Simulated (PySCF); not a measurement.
**Run report: C8H22GaN, excited-state calculation**

C8H22GaN (Ga(NHMe2)Et3), computed with TDDFT PBE0/def2-SVPD, vertical, gas phase, core orbitals frozen in the response (PySCF 2.14.0).

The geometry comes from this level: PBE0-D3(BJ)/def2-SVP. It belongs to a series of runs on one base structure; here: donor: NH3 to NHMe2.

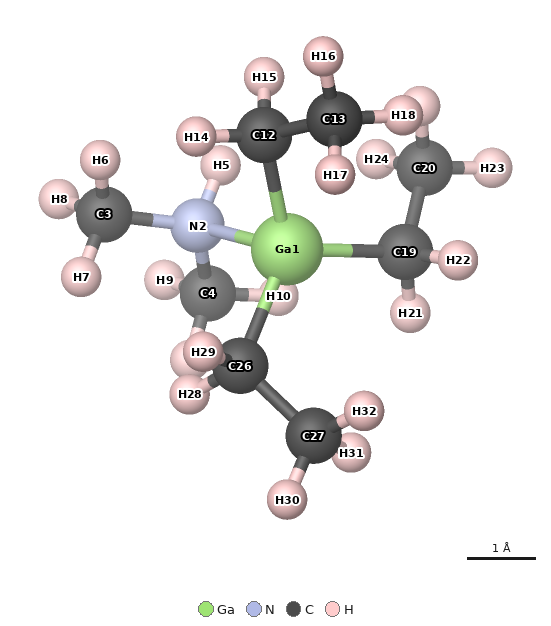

Figure 1. The structure (ball-and-stick view, seen at a tilt; atoms are numbered from 1 in the order of the input). Sticks mark near contacts.

## The input
```
{"job": {"kind": "uv", "xc": "PBE0", "basis": "def2-SVPD", "ip": false, "nstates": 15}, "charge": 0, "multiplicity": 1}
Ga     0.058826    -0.137605    -0.363228
N      0.136502    -0.049761     1.805896
C      0.858547    -1.186390     2.368502
C     -1.185834     0.133971     2.393922
H      0.684789     0.797281     1.959284
H      1.863364    -1.238223     1.929411
H      0.327267    -2.114604     2.113467
H      0.944685    -1.121296     3.467568
H     -1.143473     0.221578     3.493933
H     -1.652689     1.035275     1.976001
H     -1.819209    -0.726862     2.136293
C      2.030887    -0.120282    -0.738703
C      2.332945     0.165357    -2.209257
H      2.482390    -1.086445    -0.449182
H      2.524816     0.643804    -0.108847
H      3.413848     0.186374    -2.434475
H      1.885823    -0.595453    -2.871137
H      1.921712     1.138707    -2.526083
C     -0.868599     1.603732    -0.726950
C     -0.168323     2.825419    -0.138978
H     -1.921704     1.564370    -0.394746
H     -0.926244     1.706777    -1.825597
H     -0.644090     3.781812    -0.419233
H     -0.152219     2.806817     0.966693
H      0.884205     2.885849    -0.463134
C     -0.975130    -1.826789    -0.681332
C     -2.114606    -1.670026    -1.686140
H     -1.380713    -2.204197     0.276580
H     -0.275960    -2.610212    -1.023086
H     -2.674995    -2.606747    -1.854165
H     -2.844985    -0.910916    -1.360186
H     -1.745993    -1.339506    -2.671522
```

The first line tells a small driver script what to run in PySCF; the rest is the geometry in Å.

Command:
```bash
OMP_NUM_THREADS=2 python <driver script> task.json out
```

## Output
```
coarse grid: 108360 points
cycle   1  E = -2296.3795238740  dE = -2.123e-01  |g| = 7.405e-01  |ddm| = 8.788e+00
cycle   2  E = -2296.3217872500  dE =  5.774e-02  |g| = 9.212e-01  |ddm| = 2.846e+00
cycle   3  E = -2296.5044479301  dE = -1.827e-01  |g| = 4.741e-02  |ddm| = 1.601e+00
cycle   4  E = -2296.5047971593  dE = -3.492e-04  |g| = 2.564e-02  |ddm| = 1.793e-01
cycle   5  E = -2296.5049409150  dE = -1.438e-04  |g| = 7.898e-03  |ddm| = 5.985e-02
cycle   6  E = -2296.5049542285  dE = -1.331e-05  |g| = 1.895e-03  |ddm| = 1.515e-02
cycle   7  E = -2296.5049549532  dE = -7.247e-07  |g| = 3.755e-04  |ddm| = 3.218e-03
final grid: 232136 points
cycle   8  E = -2296.5049986215  dE = -6.455e-07  |g| = 4.645e-04  |ddm| = 2.906e-02
cycle   9  E = -2296.5049986044  dE =  1.710e-08  |g| = 5.744e-04  |ddm| = 2.643e-03
cycle  10  E = -2296.5049986679  dE = -6.355e-08  |g| = 5.564e-05  |ddm| = 9.651e-04
cycle  11  E = -2296.5049986685  dE = -6.021e-10  |g| = 2.411e-05  |ddm| = 1.430e-04
```

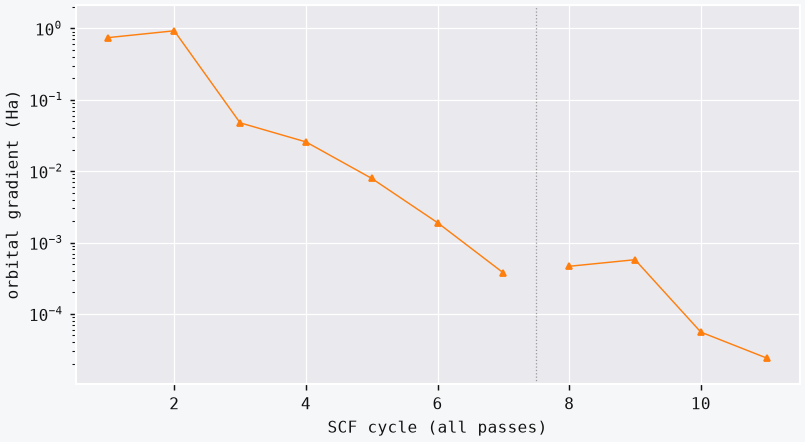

Figure 2. Convergence of the self-consistent field: orbital gradient against the SCF cycle. The dotted line marks the change from a coarse to the final integration grid. The first 7 cycles use a coarse grid, the final grid takes over at cycle 8, and the field converges after 11 cycles in all.

```
converged SCF energy = -2296.5049986685

Static polarisability (au): isotropic 138.124, principal 135.278 137.930 141.164

Singlet excitations
state   eV       nm        f      main configurations
  1   5.3328    232.5   0.00613   H->L 0.96
  2   5.4363    228.1   0.01127   H-1->L 0.97
  3   5.8428    212.2   0.00211   H->L+1 0.79, H-1->L+1 0.16
  4   5.8691    211.2   0.01940   H-1->L+1 0.81, H->L+1 0.16
  5   6.2007    200.0   0.00166   H->L+2 0.88
  6   6.2295    199.0   0.00296   H-1->L+2 0.74, H->L+3 0.13
  7   6.2960    196.9   0.00065   H->L+3 0.76, H-1->L+2 0.17
  8   6.3546    195.1   0.00887   H-1->L+3 0.93
  9   6.7941    182.5   0.00403   H-2->L 0.86
 10   6.8149    181.9   0.00810   H->L+4 0.65, H->L+5 0.17
 11   6.8744    180.4   0.00600   H-1->L+4 0.83
 12   6.9080    179.5   0.01450   H->L+5 0.55, H->L+4 0.18, H-1->L+5 0.09
 13   6.9267    179.0   0.00433   H-1->L+5 0.51, H-1->L+6 0.10
 14   7.0108    176.8   0.01367   H->L+6 0.78
 15   7.0511    175.8   0.00612   H-1->L+6 0.82, H-1->L+5 0.10

Triplet excitations (Tamm-Dancoff, eV): 5.2712 5.3653 5.7303 5.7401
```

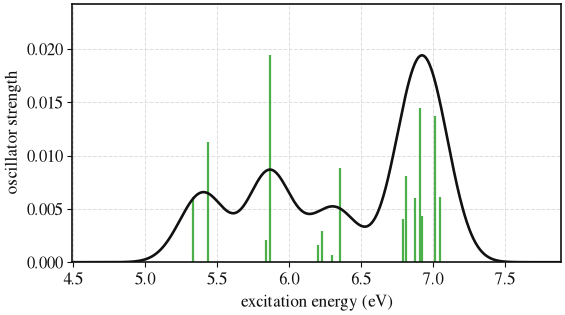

Figure 3. Computed excitations as sticks (degenerate states added up, dark ones marked on the axis), with a Gaussian envelope of 0.35 eV full width at half maximum, scaled to the tallest. Of the 15 states the lowest lies at 5.33 eV (f = 0.006); the strongest line is at 5.87 eV, or 211 nm (f = 0.019).

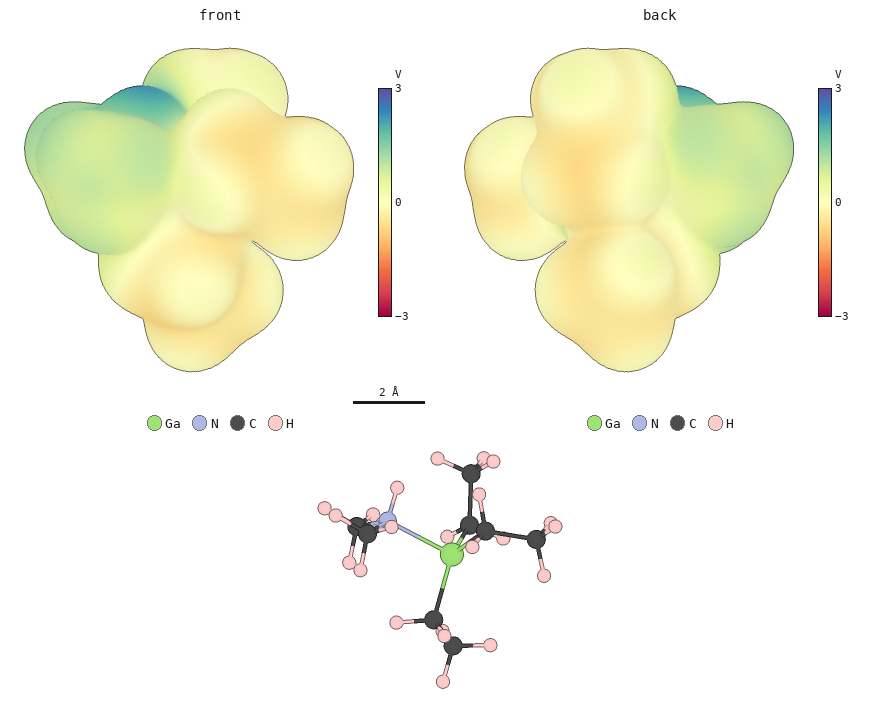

Figure 4. The molecular electrostatic potential painted on the density surface at 0.002 e/bohr³, seen face on and from behind; red is negative and blue positive. The bare structure is drawn below in the same view.

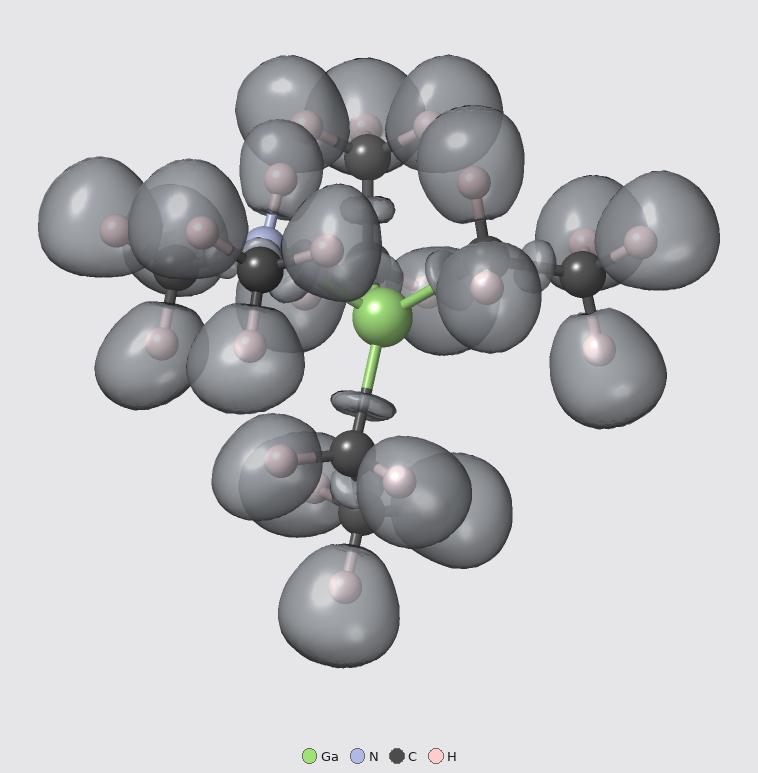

Figure 5. Isosurface of the electron localisation function at 0.85 (grey), seen at a tilt. Core shells and regions of very low density are left out. Profiles from the grid: C–N (1.46 Å): the ELF peaks at about 0.95 between the atoms, as expected for localised, shared-pair bonding. C–C (1.53 Å): the ELF peaks at about 0.95 between the atoms, which marks a covalent bond.

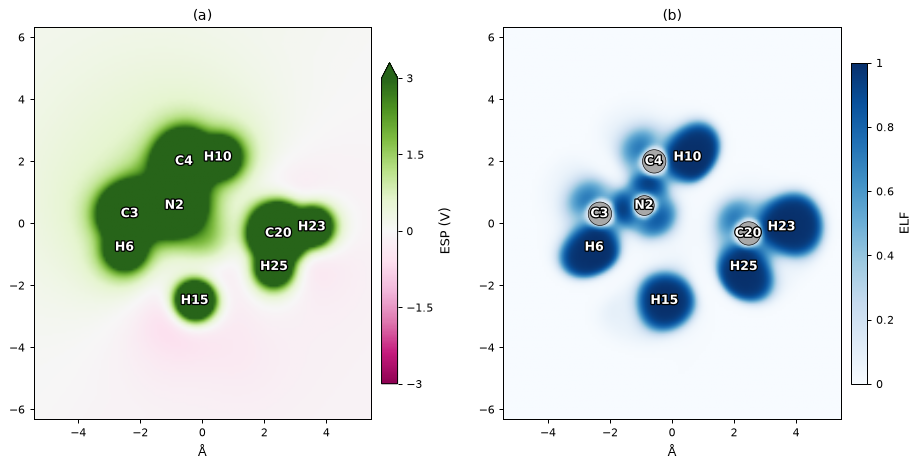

Figure 6. (a) molecular electrostatic potential; (b) ELF on the plane of atoms N2, C4 and H10. Grey discs, where drawn, cover atomic cores. The section cuts through N, C and H sites. C–N (1.46 Å): the ELF peaks at about 0.95 between the atoms, which marks a shared electron pair.

## Key numbers

```tsv
quantity	value
outcome	converged
total energy	−2296.504999 hartree
HOMO	−6.22 eV
LUMO	0.03 eV
dipole moment	4.37 D
mean polarisability	138.12 a.u.
lowest singlet excitation	5.33 eV
hardware	2 CPU threads, shared host
wall time	86 s (CPU time 3.2 min)
peak memory	3 GiB
```

## Remarks

Spin–orbit coupling is left out, which matters for the heavy atoms.

Hardware used: 2 threads of AMD EPYC 9R45. The machine was shared with other jobs.
